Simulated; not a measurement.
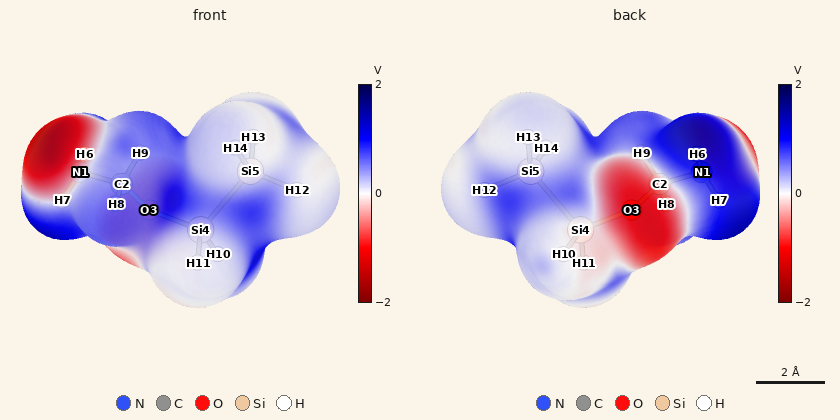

The picture shows: CH$_{9}$NOSi$_{2}$ (SMILES NCO[SiH2][SiH3]). The molecular electrostatic potential painted on the density surface at 0.002 e/bohr³, seen from the front and from behind; the colour scale runs from red (negative) to blue (positive).

Method: RKS PBE-D4/def2-SVP.

```tsv
atom	x (Å)	y (Å)	z (Å)
N	-1.4100	2.3549	0.9217
C	-0.3589	1.4061	0.7867
O	-0.2943	0.8329	-0.5359
Si	0.8276	-0.3453	-0.9831
Si	3.0513	0.4071	-0.7109
H	-1.2929	3.1203	0.2459
H	-2.3179	1.9167	0.7225
H	-0.5075	0.5911	1.5336
H	0.6117	1.9054	1.0190
H	0.5545	-0.6440	-2.4294
H	0.6410	-1.6138	-0.1786
H	4.0156	-0.6239	-1.2401
H	3.2693	1.6960	-1.4601
H	3.3751	0.6491	0.7413
```

> Which sites attract a positive test charge, and which a negative one?

A positive charge is drawn to the negative regions and a negative charge to the positive ones. The most negative region (about −1.5 V) lies over N1, the most positive (about +1.4 V) over H6 and H7. N1 is a likely acceptor of a hydrogen bond.

The PBE-D4/def2-SVP relaxation behind this (14 atoms in its input) needed 22 s (wall time) on 2 threads of Intel Xeon 6975P-C (Granite Rapids), with a peak memory of 0.19 GiB. The host was shared with other jobs. The program was a development build.
